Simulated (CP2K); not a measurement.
# C2H5FS2 (SMILES CC(F)SS) at RM1

Aim: the vertical electron affinity of C2H5FS2 at RM1, from 2 runs. 

The results are computed with CP2K 2026.2.

4 further runs of the same task are left out: 1 that didn't finish, 3 set aside as unsound or not needed.

**1. Starting point**

C2H5FS2: 10 atoms, total charge 0, spin state singlet. SMILES: `CC(F)SS`. The shape is that of a GFN2-xTB optimisation. This is one conformer, not always the lowest.

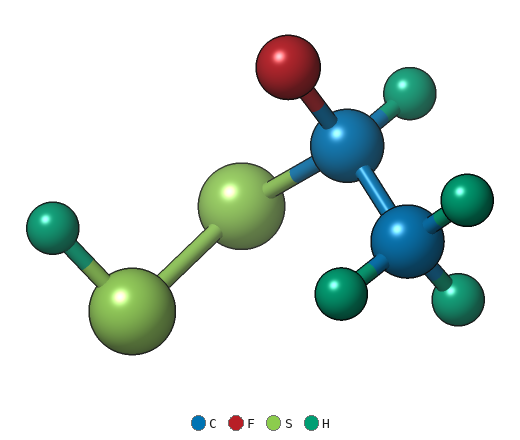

The structure, seen from a chosen angle (carbon blue, fluorine red, sulfur green, hydrogen teal).

**2. Energy and forces at RM1**

Input file qs.inp:

```
&GLOBAL
  PROJECT_NAME qs
  RUN_TYPE ENERGY_FORCE
  PRINT_LEVEL MEDIUM
&END GLOBAL

&FORCE_EVAL
  METHOD Quickstep
  &DFT
    &QS
      METHOD RM1
      EPS_DEFAULT 1.0E-10
      &SE
        &COULOMB
          CUTOFF [angstrom] 50
          RC_RANGE [angstrom] 0
        &END COULOMB
        &EXCHANGE
          CUTOFF [angstrom] 50
          RC_RANGE [angstrom] 0
        &END EXCHANGE
      &END SE
    &END QS
    &POISSON
      PERIODIC NONE
      POISSON_SOLVER ANALYTIC
    &END POISSON
    &SCF
      SCF_GUESS ATOMIC
      EPS_SCF 1.0E-07
      MAX_SCF 150
      &DIAGONALIZATION
        ALGORITHM STANDARD
      &END DIAGONALIZATION
      &MIXING
        METHOD DIRECT_P_MIXING
        ALPHA 0.4
      &END MIXING
    &END SCF
    &PRINT
      &MOMENTS
        PERIODIC F
        REFERENCE COM
        MAX_MOMENT 1
      &END MOMENTS
      &MO ON
        ENERGIES T
        OCCUPATION_NUMBERS T
        NDIGITS 6
        &EACH
          QS_SCF 0
        &END EACH
        ADD_LAST NUMERIC
      &END MO
      &HIRSHFELD OFF
      &END HIRSHFELD
    &END PRINT
  &END DFT
  &SUBSYS
    &CELL
      ABC 15.2 15.3 16.3
      PERIODIC NONE
    &END CELL
    &COORD
      C     -0.560730     0.101940     1.080840
      C      0.173920    -0.819430     0.137100
      F      1.527440    -0.677260     0.283870
      S     -0.271910    -0.544430    -1.632210
      S      0.051400     1.445860    -1.894880
      H     -0.339570     1.140650     0.840650
      H     -1.630380    -0.065720     0.994360
      H     -0.242670    -0.095890     2.102420
      H     -0.058760    -1.876260     0.303800
      H      1.351270     1.390520    -2.215970
    &END COORD
    &TOPOLOGY
      &CENTER_COORDINATES
      &END CENTER_COORDINATES
    &END TOPOLOGY
  &END SUBSYS
  &PRINT
    &FORCES ON
    &END FORCES
  &END PRINT
&END FORCE_EVAL
```

Started as:

```sh
OMP_NUM_THREADS=1 cp2k.psmp qs.inp > qs.out
```

What it wrote:

```text
CP2K| version string:                                       CP2K version 2026.2
[...]
 GLOBAL| Method name                                                        CP2K
[...]
 GLOBAL| Run type                                                   ENERGY_FORCE
[...]
                             - Atoms:                                         10
[...]
                             - Spherical basis functions:                     25
[...]
 Number of electrons:                                                         32
[...]
     1 P_Mix/Diag. 0.40E+00    0.0     0.91041332       -37.6853723191 -3.77E+01
[...]
    19 DIIS/Diag.  0.57E-07    0.0     0.00000007       -43.5647270475 -2.98E-13
  *** SCF run converged in    19 steps ***
  Core-core repulsion energy [eV]:                           2431.99753182241466
  Core Hamiltonian energy [eV]:                             -1923.43478074024642
  Two-electron integral energy [eV]:                        -3388.03852275367308
  Electronic energy [eV]:                                   -3617.45404211708274
  Total energy [eV]:                                        -1185.45651029466853
  Atomic reference energy [eV]:                              1183.60171712394663
  Heat of formation [kcal/mol]:                               -42.77255002057104
[...]
 SE_DIPOLE| Moment [Debye]          0.27582668       0.18126561      -1.36955986
 SE_DIPOLE| Derivative [a.u.]       0.00000000       0.00000000       0.00000000
 ENERGY| Total FORCE_EVAL ( QS ) energy [hartree]            -43.564727047464928
 FORCES| Atomic forces [hartree/bohr]
 FORCES|   Atom     x               y               z               |f|
 FORCES|      1  3.87395395E-03 -3.31197548E-03 -6.63288500E-03   8.36491866E-03
 FORCES|      2  3.74531800E-02  2.47172359E-03 -1.80788863E-03   3.75781661E-02
 FORCES|      3 -2.07136378E-02 -1.95745303E-03  8.64556933E-04   2.08238775E-02
 FORCES|      4 -5.74222456E-03 -2.38704910E-03 -3.10796019E-03   6.95201862E-03
 FORCES|      5  1.26021239E-03  5.17135879E-03 -3.62086254E-03   6.43752534E-03
 FORCES|      6 -1.24271071E-03  9.30609440E-03  2.36640983E-03   9.68233538E-03
 FORCES|      7 -8.95353743E-03  1.49259297E-03  2.40666149E-03   9.39072339E-03
 FORCES|      8 -8.87231780E-04  1.67660902E-03  9.33553668E-03   9.52630270E-03
 FORCES|      9 -4.88020747E-03 -1.38213814E-02  8.18630637E-04   1.46805029E-02
 FORCES|     10 -1.67796549E-04  1.35948027E-03 -6.22199201E-04   1.50448468E-03
 FORCES| Sum     4.85722573E-16  9.36750677E-17  1.38777878E-16
 FORCES| Total atomic force                                       5.13771093E-16
[...]
```

Run time: 0.42 s. Hardware: 1 thread of Arm Neoverse N1, shared host; peak memory 0.14 GiB.

**3. The doublet anion at the same level**

Input file run.inp:

```
&GLOBAL
   PROJECT_NAME run
   RUN_TYPE ENERGY_FORCE
   PRINT_LEVEL MEDIUM
&END GLOBAL
&FORCE_EVAL
   METHOD QUICKSTEP
   &DFT
      CHARGE -1
      MULTIPLICITY 2
      LSD T
      &QS
         METHOD RM1
         EPS_DEFAULT 1.0E-10
         &SE
            &COULOMB
               CUTOFF [angstrom] 50
               RC_RANGE [angstrom] 0
            &END COULOMB
            &EXCHANGE
               CUTOFF [angstrom] 50
               RC_RANGE [angstrom] 0
            &END EXCHANGE
         &END SE
      &END QS
      &POISSON
         PERIODIC NONE
         POISSON_SOLVER ANALYTIC
      &END POISSON
      &SCF
         SCF_GUESS ATOMIC
         EPS_SCF 1.0E-07
         MAX_SCF 50
         &OT
            MINIMIZER DIIS
            PRECONDITIONER FULL_ALL
         &END OT
         &OUTER_SCF
            EPS_SCF 1.0E-07
            MAX_SCF 5
         &END OUTER_SCF
      &END SCF
      # extra output
      &PRINT
         &MOMENTS
            PERIODIC F
            REFERENCE COM
            MAX_MOMENT 1
         &END MOMENTS
         &MO_CUBES
            NLUMO 3
            NHOMO -1
            WRITE_CUBE F
         &END MO_CUBES
         &HIRSHFELD OFF
         &END HIRSHFELD
      &END PRINT
   &END DFT
   &SUBSYS
      &CELL
         ABC 15.2 15.3 16.3
         PERIODIC NONE
      &END CELL
      &COORD
         C     -0.560730     0.101940     1.080840
         C      0.173920    -0.819430     0.137100
         F      1.527440    -0.677260     0.283870
         S     -0.271910    -0.544430    -1.632210
         S      0.051400     1.445860    -1.894880
         H     -0.339570     1.140650     0.840650
         H     -1.630380    -0.065720     0.994360
         H     -0.242670    -0.095890     2.102420
         H     -0.058760    -1.876260     0.303800
         H      1.351270     1.390520    -2.215970
      &END COORD
      &TOPOLOGY
         &CENTER_COORDINATES
         &END CENTER_COORDINATES
      &END TOPOLOGY
   &END SUBSYS
   # extra output
   &PRINT
      &FORCES ON
      &END FORCES
   &END PRINT
&END FORCE_EVAL
```

Started as:

```sh
OMP_NUM_THREADS=1 cp2k.psmp -i run.inp > run.out 2>&1
```

What it wrote:

```text
CP2K| version string:                                       CP2K version 2026.2
[...]
 GLOBAL| Method name                                                        CP2K
[...]
 GLOBAL| Run type                                                   ENERGY_FORCE
[...]
                             - Atoms:                                         10
[...]
                             - Spherical basis functions:                     25
[...]
 Number of electrons:                                                         17
[...]
     1 OT DIIS     0.15E+00    0.0     0.13675230       -39.0998483069 -3.91E+01
[...]
    31 OT DIIS     0.15E+00    0.0     0.00000009       -43.6212073443 -1.47E-11
  *** SCF run converged in    31 steps ***
  Core-core repulsion energy [eV]:                           2431.99753182241466
  Core Hamiltonian energy [eV]:                             -1962.72107575177074
  Two-electron integral energy [eV]:                        -3312.53974680328474
  Electronic energy [eV]:                                   -3618.99094915341311
  Total energy [eV]:                                        -1186.99341733099868
  Atomic reference energy [eV]:                              1183.60171712394663
  Heat of formation [kcal/mol]:                               -78.21447105310116
[...]
 SE_DIPOLE| Moment [Debye]         -0.44605158       1.57805947      -4.14113198
 SE_DIPOLE| Derivative [a.u.]       0.00000000       0.00000000       0.00000000
 *** WARNING in qs_scf_post_se.F:140 :: Printing of MO cube files not ***
 *** implemented for Semi-Empirical method.                           ***
 ENERGY| Total FORCE_EVAL ( QS ) energy [hartree]            -43.621207344258018
 FORCES| Atomic forces [hartree/bohr]
 FORCES|   Atom     x               y               z               |f|
 FORCES|      1  4.94976196E-03 -4.47319667E-03 -2.73224984E-03   7.20935650E-03
 FORCES|      2  2.49883791E-02 -2.72113443E-03 -2.01217416E-02   3.21979526E-02
 FORCES|      3 -1.27971390E-02 -2.69130465E-03  5.92785026E-03   1.43579001E-02
 FORCES|      4 -1.00347411E-02 -2.14448787E-02  1.13962384E-02   2.62764743E-02
 FORCES|      5  8.25574320E-03  2.54634541E-02 -1.14169795E-02   2.91014125E-02
 FORCES|      6 -1.22671781E-03  8.49008957E-03 -8.85687364E-05   8.57871213E-03
 FORCES|      7 -7.80348437E-03  1.68839070E-03  1.52079564E-03   8.12759810E-03
 FORCES|      8 -1.47904668E-03  2.02480158E-03  1.00387668E-02   1.03471851E-02
 FORCES|      9 -2.97517674E-03 -1.27279232E-02  6.15625711E-03   1.44482251E-02
 FORCES|     10 -1.87757861E-03  6.39170173E-03 -6.80368565E-04   6.69642097E-03
 FORCES| Sum    -6.24500451E-16  3.50414142E-16  3.33066907E-16
 FORCES| Total atomic force                                       7.89762274E-16
[...]
```

Run time: 2.4 s. Hardware: 1 thread of Arm Neoverse N1, shared host; peak memory 0.14 GiB.

**4. What came out**

Level: RM1.

| quantity | value |
| --- | --- |
| singlet C2H5FS2: total energy | -43.56473 Eh |
| singlet C2H5FS2: dipole moment | 1.41 D |
| singlet C2H5FS2: HOMO energy | -9.94 eV |
| singlet C2H5FS2: heat of formation at this unrelaxed shape | -42.8 kcal/mol |
| singlet C2H5FS2: largest force on an atom | 1.932 eV/Å |
| doublet anion: total energy | -43.62121 Eh |
| doublet anion: heat of formation at this unrelaxed shape | -78.2 kcal/mol |
| doublet anion: largest force on an atom | 1.656 eV/Å |
| vertical electron affinity (to the doublet anion) | 1.537 eV |

What this shows: At fixed nuclei the extra electron is bound by 1.54 eV (148 kJ/mol). The largest force (singlet C2H5FS2) is 1.93 eV/Å: the shape isn't a stationary point for this species at this level. A minimal valence basis can't be trusted even for the sign of an electron affinity.
